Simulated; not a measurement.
# Geometry relaxation, with input and output: BCl$_{2}$ (charge +1)

BCl$_{2}$, charge +1, SMILES Cl[B+]Cl, computed with PBE/def2-SVP, RKS.

The geometry comes from this level: PBE0-D4/def2-TZVP. Figures and captions count atoms from 1; the log counts them from 0 in places.

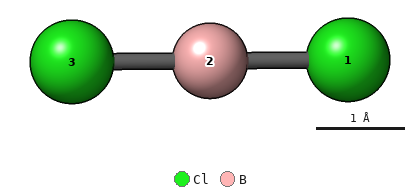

Figure 1. The structure as given in the input (ball-and-stick view, seen at a tilt; atoms are numbered from 1 in the order of the input).

Key numbers

- outcome: converged
- total energy: −944.261003 hartree
- basis functions: 50
- largest force: 0.000 eV/Å
- SCF solution under orbital rotations: stable
- HOMO: −15.74 eV
- LUMO: −9.30 eV
- hardware: 1 thread of AMD EPYC (Zen 5), 176 GiB of memory available, shared host
- wall time: 1.4 s
- peak memory: 0.1 GiB

Input
```yaml
crystal:
  periodic: [false, false, false]
  atoms:
    - {symbol: Cl, position_ang: [-1.267920, 0.785680, -0.605300]}
    - {symbol: B, position_ang: [0.000010, 0.000020, 0.000000]}
    - {symbol: Cl, position_ang: [1.267910, -0.785700, 0.605290]}
basis:
  gaussian:
    orbitals: def2-SVP
total_charge: 1
hamiltonian:
  xc: pbe
relax:
  f_tol: 0.002
output:
  orbitals: {seedname: orbitals}
```

Run as:
```bash
dft run in.yaml --threads 1 --pin off --max-ram 3480MiB --events-out events.jsonl --progress --plain --runs-dir runs
```

What the program printed
```
The last accepted step is kept in runs//last_step.txt (removed where the run ends without a failure and the disk answers)
Functional definition: PBE
  name "PBE"
  parameter kappa = 0.804
  parameter beta = 0.06672455060314922
  exchange = pbe_x(kappa = kappa, mu = beta*pi^2/3)
  correlation = pbe_c(beta = beta)
544 factors; their error is unknown
mean field evaluation 1: about -25692.8173 eV, gradient 2.6e1 eV
mean field evaluation 2: about -25692.1545 eV, gradient 3.0e1 eV
mean field evaluation 4: about -25694.6666 eV, gradient 4.1e-1 eV
mean field evaluation 8: about -25694.6381 eV, gradient 2.5e-2 eV
mean field -25694.63810097 eV, -944.2605337595 hartree, gradient 9.2e-6 eV, S^2 0.000000; 0 other end points of the search recorded, 0 dependent functions left out
the calculation of the forces begins
reference -25694.63812369 eV, -944.2605345945 hartree; 19, 19 occupied and 31, 31 virtual orbitals, 544 factors
relax step   1: F+E_penalty+E_count = -25694.63810097 eV  Δ(F+E_penalty+E_count) = +0.000e0 eV  max|allowed force component| = 5.721e-1 eV/Å  Δτ_max = 0.0000 Å  (24 SCF iters, accepted)
these checks for a lower state are left out or cut short: starts, cluster_reference, orbital_swaps, neighbouring_geometries, increment
544 factors; their error is unknown
mean field evaluation 16: about -25694.6762 eV, gradient 1.5e-3 eV
mean field -25694.64754414 eV, -944.2608807896 hartree, gradient 3.0e-6 eV, S^2 0.000000; 0 other end points of the search recorded, 0 dependent functions left out
the calculation of the forces begins
reference -25694.64756684 eV, -944.2608816238 hartree; 19, 19 occupied and 31, 31 virtual orbitals, 544 factors
relax step   2: F+E_penalty+E_count = -25694.64754414 eV  Δ(F+E_penalty+E_count) = -9.443e-3 eV  max|allowed force component| = 2.867e-1 eV/Å  Δτ_max = 0.0087 Å  (24 SCF iters, accepted)
these checks for a lower state are left out or cut short: starts, cluster_reference, orbital_swaps, neighbouring_geometries, increment
544 factors; their error is unknown
mean field -25694.65084080 eV, -944.2610019395 hartree, gradient 3.1e-6 eV, S^2 0.000000; 0 other end points of the search recorded, 0 dependent functions left out
the calculation of the forces begins
reference -25694.65086347 eV, -944.2610027728 hartree; 19, 19 occupied and 31, 31 virtual orbitals, 544 factors
relax step   3: F+E_penalty+E_count = -25694.65084080 eV  Δ(F+E_penalty+E_count) = -3.297e-3 eV  max|allowed force component| = 8.671e-3 eV/Å  Δτ_max = 0.0089 Å  (24 SCF iters, accepted)
these checks for a lower state are left out or cut short: starts, cluster_reference, orbital_swaps, neighbouring_geometries, increment
544 factors; their error is unknown
mean field -25694.65084390 eV, -944.2610020535 hartree, gradient 3.5e-6 eV, S^2 0.000000; 0 other end points of the search recorded, 0 dependent functions left out
the calculation of the forces begins
reference -25694.65086658 eV, -944.2610028868 hartree; 19, 19 occupied and 31, 31 virtual orbitals, 544 factors
relax step   4: F+E_penalty+E_count = -25694.65084390 eV  Δ(F+E_penalty+E_count) = -3.102e-6 eV  max|allowed force component| = 8.819e-5 eV/Å  Δτ_max = 0.0003 Å  (18 SCF iters, accepted)
544 factors; their error is unknown
mean field evaluation 32: about -25694.6796 eV, gradient 2.5e-2 eV
```

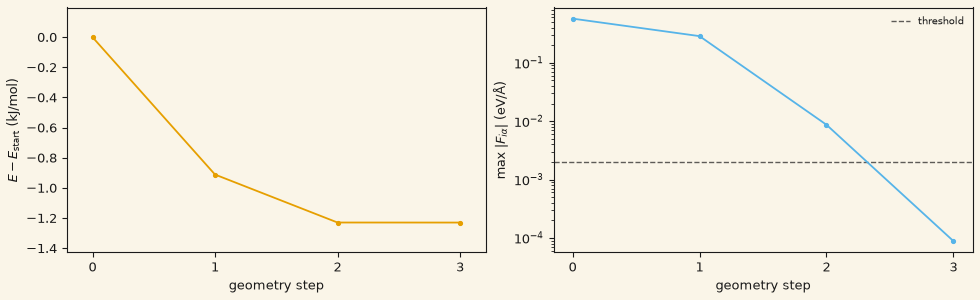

Figure 2. Progress of the relaxation, step by step (the first geometry is step 0 here and step 1 in the log).

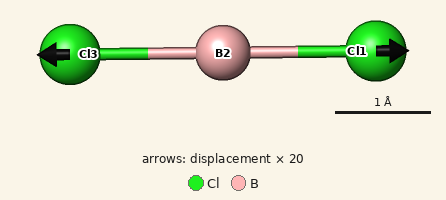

Figure 3. The starting structure with the displacements as black arrows, magnified 20 times (ball-and-stick view, seen at a tilt). The two geometries are laid on each other by the best rigid fit. The largest moves after the best rigid fit, 0.018 Å, are those of Cl1 and Cl3. B stays in place. Among the contacts that change: B2–Cl3 1.610 → 1.628 Å. The energy falls by 1.23 kJ/mol in 3 geometry steps. The largest force component goes from 0.57 to under 0.0001 eV/Å. (Atoms are counted from 1 in the order of the input.)

```
mean field -25694.65084390 eV, -944.2610020535 hartree, gradient 3.5e-6 eV, S^2 0.000000; 1 other end points of the search recorded, 0 dependent functions left out
the calculation of the forces begins
reference -25694.65086658 eV, -944.2610028868 hartree; 19, 19 occupied and 31, 31 virtual orbitals, 544 factors
Total energy: -25694.65086658 eV, -944.2610028868 hartree
Atom 0 at    -1.281951     0.794381    -0.611999 Å, force    -0.000063     0.000070    -0.000032 eV/Å
Atom 1 at     0.000005     0.000010    -0.000002 Å, force    -0.000025    -0.000046    -0.000008 eV/Å
Atom 2 at     1.281946    -0.794391     0.611990 Å, force     0.000088    -0.000024     0.000040 eV/Å
Dipole moment:     0.000003     0.000005     0.000001 e Å
```

Trajectory as extended XYZ (Å, eV, eV/Å), 4 frames, from step=1 to step=4
```
3
Properties=species:S:1:pos:R:3:forces:R:3 step=1 energy=-25694.63810
Cl   -1.2679    0.7857   -0.6053   -0.5721   0.3545  -0.2731
B     0.0000    0.0000    0.0000    0.0000  -0.0001   0.0000
Cl    1.2679   -0.7857    0.6053    0.5721  -0.3545   0.2731
3
Properties=species:S:1:pos:R:3:forces:R:3 step=2 energy=-25694.64754
Cl   -1.2748    0.7899   -0.6086   -0.2867   0.1777  -0.1369
B     0.0000    0.0000    0.0000    0.0000  -0.0001   0.0000
Cl    1.2747   -0.7899    0.6086    0.2867  -0.1776   0.1369
3
Properties=species:S:1:pos:R:3:forces:R:3 step=3 energy=-25694.65084
Cl   -1.2817    0.7942   -0.6119   -0.0086   0.0054  -0.0041
B     0.0000    0.0000    0.0000    0.0000  -0.0001   0.0000
Cl    1.2817   -0.7943    0.6119    0.0087  -0.0053   0.0041
3
Properties=species:S:1:pos:R:3:forces:R:3 step=4 energy=-25694.65084
Cl   -1.2820    0.7944   -0.6120   -0.0001   0.0001   0.0000
B     0.0000    0.0000    0.0000    0.0000   0.0000   0.0000
Cl    1.2819   -0.7944    0.6120    0.0001   0.0000   0.0000
```

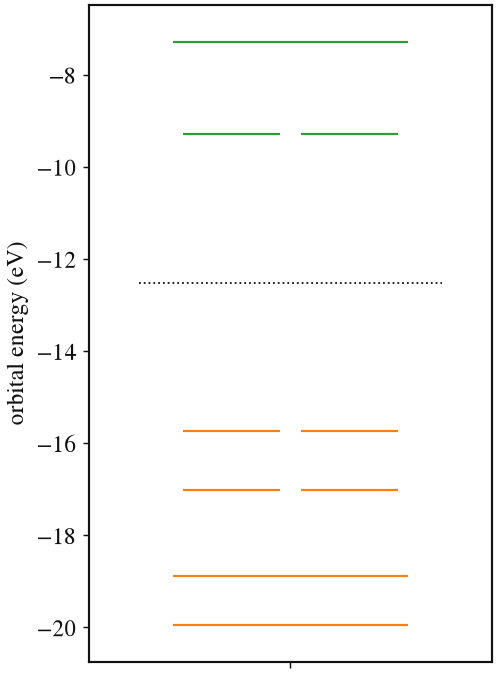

Figure 4. Orbital energies near the frontier; the dotted line parts filled from empty levels, and levels within 0.02 eV of each other stand side by side. Highest filled −15.74 eV, lowest empty −9.30 eV, 6.44 eV apart.

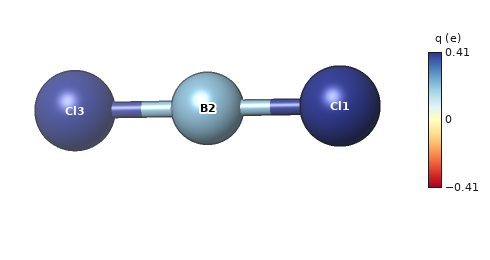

Figure 5. Mulliken charges, as the colour of each atom (ball-and-stick view, seen at a tilt; atoms are numbered from 1 in the order of the input). By element: Cl +0.39 and B +0.21 e.
